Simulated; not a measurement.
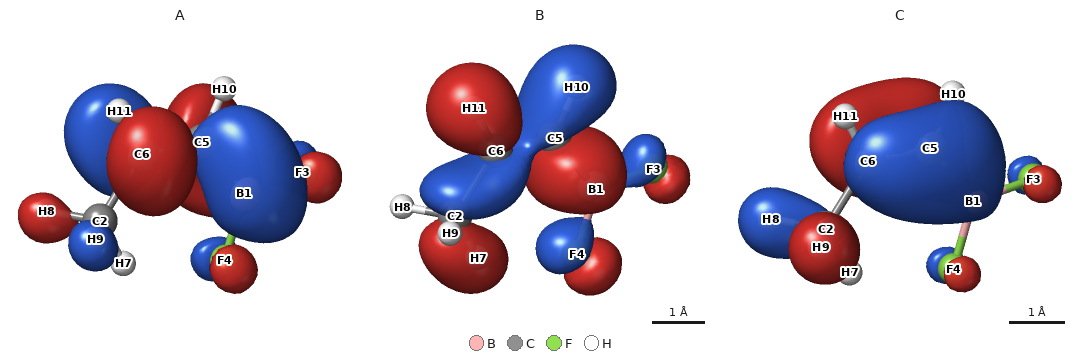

Figure 1: C3H5BF2. Three frontier orbitals at ±0.1 Å⁻³ᐟ² (red and blue are the two phases), in no order.

The product side of a reaction path; geometry: PBE0-D4/def2-TZVP; a saddle point, not a minimum.

Computed with RKS PBE0-D4/def2-TZVPP.

Input

```
crystal:
  periodic: [false, false, false]
  atoms:
    - {symbol: B, position_ang: [-1.179044, -1.202189, -0.626362]}
    - {symbol: C, position_ang: [1.307452, 0.745633, -0.155586]}
    - {symbol: F, position_ang: [-2.281618, -1.937116, -0.655385]}
    - {symbol: F, position_ang: [-0.352094, -1.373502, -1.649407]}
    - {symbol: C, position_ang: [-0.931480, -0.233254, 0.542885]}
    - {symbol: C, position_ang: [0.120248, 0.576404, 0.721450]}
    - {symbol: H, position_ang: [1.280709, 0.113650, -1.039771]}
    - {symbol: H, position_ang: [2.219978, 0.527175, 0.408960]}
    - {symbol: H, position_ang: [1.390211, 1.791396, -0.469844]}
    - {symbol: H, position_ang: [-1.704108, -0.208473, 1.307784]}
    - {symbol: H, position_ang: [0.129748, 1.200378, 1.615277]}
basis:
  gaussian: {orbitals: def2-TZVPP}
hamiltonian: {xc: pbe0, dispersion: d4}
output: {orbitals: {seedname: orbitals}}
```

Run with:

```sh
dft run in.yaml --threads 8 --pin off --events-out ev --progress --plain --max-ram 19148MiB
```

**Order the three orbitals by energy and name them.**

B is the HOMO−1 (−9.54 eV). By Hirshfeld shares it lies mainly on C5 (about 25 %), C6 (about 15 %), B1 (about 10 %), H11 (about 10 %), C2 (about 10 %) and F4 (about 10 %). C is the HOMO (−8.06 eV). By Hirshfeld shares it lies mainly on C5 (about 40 %), C6 (about 30 %), B1 (about 5 %) and C2 (about 5 %); π-bonding across C5–C6. A is the LUMO (−1.28 eV). Its weight (Hirshfeld) is mainly on C6 (about 30 %), B1 (about 25 %) and C5 (about 20 %).

**What is the HOMO–LUMO gap?**

6.78 eV between the orbital energies.

The PBE0-D4/def2-TZVPP run behind this (11 atoms in its input) took 1.6 s on 8 threads of Intel Xeon Platinum 8259CL. The host was shared with other jobs. The program was a development build.
